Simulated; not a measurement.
# Settings and their price: twisted Ti2CO2 MXene bilayer, 21.79° (70 atoms)

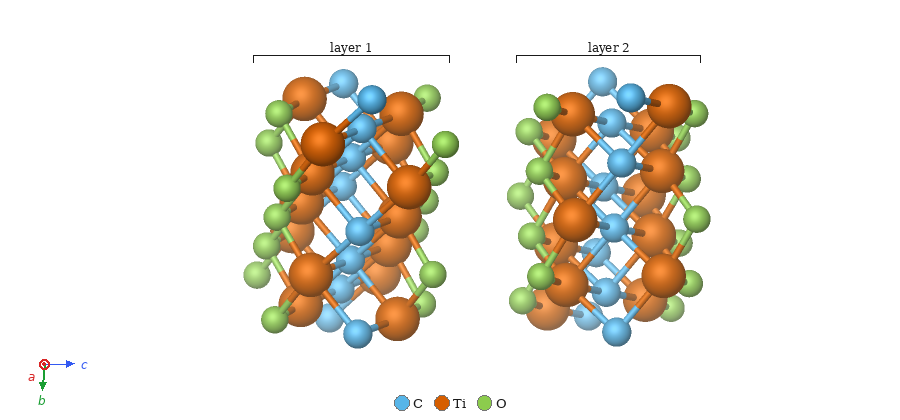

The cell (carbon blue, titanium orange, oxygen green). Some periodic images of atoms are drawn too.

The cell holds 70 atoms: 14 C, 28 Ti and 28 O. Its edges and angles: a = 8.017 Å, b = 8.017 Å, c = 23.860 Å, α = 90.0°, β = 90.0°, γ = 120.0°. It derives from Ti2CO2 (Ti2CO2 MXene). Ti2CO2 MXene (a = 3.03 Å) under Ti2CO2 MXene (a = 3.03 Å), bilayer, commensurate cell of 7 unit cells a layer, twist 21.79 deg; facing planes 2.98 Å apart; 12 Å of vacuum; layers as built, displaced by a Gaussian of 0.01 Å. Regions: layer 1, 35 atoms (7 C, 14 Ti and 14 O); layer 2, 35 atoms (7 C, 14 Ti and 14 O). Vacuum lies along c.

Geometry: as built.

Reference run: Kohn-Sham DFT, PBE+D4, PAW (set soft_2), plane waves, cutoff 420 eV, k-mesh 3×3×1, gaussian smearing of 0.05 eV.

- r.m.s. force component: 0.1905 eV/Å
- gap (highest filled to lowest empty level): 0.3 eV
- SCF cycles: 13
- time: 37 s on 8 threads of AMD EPYC 9R45, shared host

Q: Estimate how much each variant changes the results, and its time and memory.
- Γ point alone
- k-mesh 4×4×1
- support functions high
- functional PBEsol+D4
- support functions low

Each row is set against the plane-wave reference (Kohn-Sham DFT, PBE+D4, PAW (set soft_2), plane waves; r.m.s. force component 0.191 eV/Å). Energies are set beside the reference only for runs with its functional, potentials and electron count. Times are for 8 threads of AMD EPYC 9R45, shared host. The reference's time includes the DOS and grids, which some other runs skip.

```csv
run,"Δ force, r.m.s. (meV/Å)",share of r.m.s. force (%),Δ energy (meV/atom),Δ gap (eV),cycles,time,host memory (GiB)
reference,-,-,-,-,13,37 s,9.1
Γ point alone,160,83.9,21.3,0.152,13,4.7 s,1.7
k-mesh 4×4×1,4.61,2.42,-0.486,-0.0895,13,63 s,10
support functions high,0.843,0.442,-4.50,0,27,5.8 min,13
functional PBEsol+D4,98.5,51.7,-,-0.0409,14,36 s,9.1
support functions low,0.935,0.490,-4.38,8.0e-4,19,70 s,4.7
```

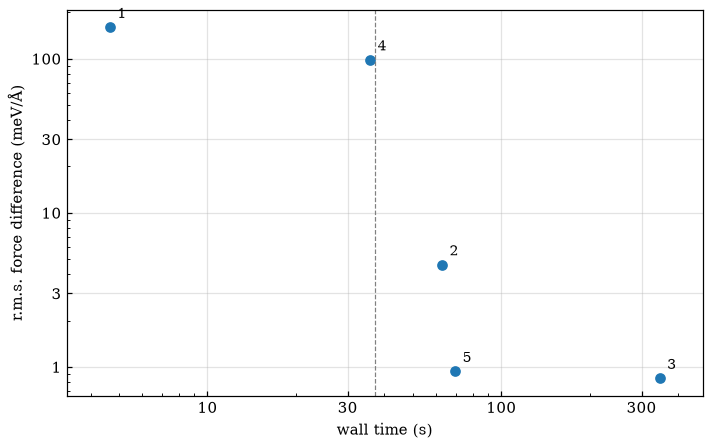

Force difference from the reference against wall time; the dashed line marks the reference's time. Points: 1 Γ point alone; 2 k-mesh 4×4×1; 3 support functions high; 4 functional PBEsol+D4; 5 support functions low.

The change to functional PBEsol+D4 moves the forces by 98 meV/Å r.m.s. (52 %). Among numerical settings the force difference runs from 0.84 meV/Å (support functions high) to 160 meV/Å (Γ point alone). The tighter setting k-mesh 4×4×1 moves forces by 2.4 %, so the reference isn't converged in that respect. At 70 atoms the fastest of the runs at a preset level, support functions low, takes roughly 1.9 times the time of plane waves (whose run also made extra analyses, so the like-for-like ratio is larger), in 19 SCF cycles against 13. Differences between support functions and plane waves include what basis error the plane-wave run still has. The main run has no spin polarisation, so moments on Ti can't form in it, and no Hubbard term.

[Logs are printed without paths, hosts, clocks, repeated set-up lines and the standing remarks that a program may print on its own settings, such as how far it seeks lower states.]

[Hosts, paths, dates, database ids (printed as entryN), source tags and the programs' standing remarks are cut or masked in the printed files.]
